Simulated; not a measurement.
U³⁰⁺ (Z = 92, 62 electrons); electrons: [Kr] 4d10 4f14 5s2. The calculation used the in-house radial solver at this level: scalar-relativistic Kohn-Sham, r2SCAN, spin-unpolarised, spherical densities, finite nucleus.

```
Z 92
configuration [Kr] 4d10 4f14 5s2
relativity scalar-relativistic
functional r2scan,r2scan
spin unpolarised
nucleus finite rms 5.8571 fm
c 137.035999084
```

Wanted: the electron density ρ(r) on a logarithmic scale.

The density falls from 2.6×10⁶ electrons/bohr³ at the inner end (r = 0.00055 bohr) to 0.001 at r = 1.31 bohr, a common measure of the size of an atom or ion. The highest occupied orbital, 5s (⟨r⟩ = 0.612 bohr, −1044 eV), is also the most diffuse and sets the fall-off far out: over the last part drawn ln ρ falls by 14 per bohr, against 2√(−2ε) = 18 for the pure exponential. The steps in the slope mark the shells; the radial density has its minima at 0.017, 0.076 and 0.21 bohr.

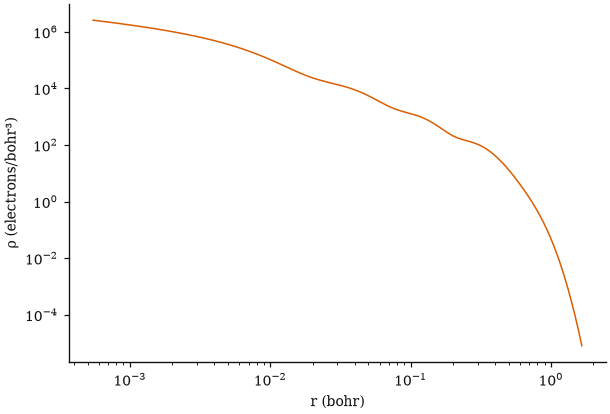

Timing: the run behind this took 0.12 s on one thread (processor not recorded).
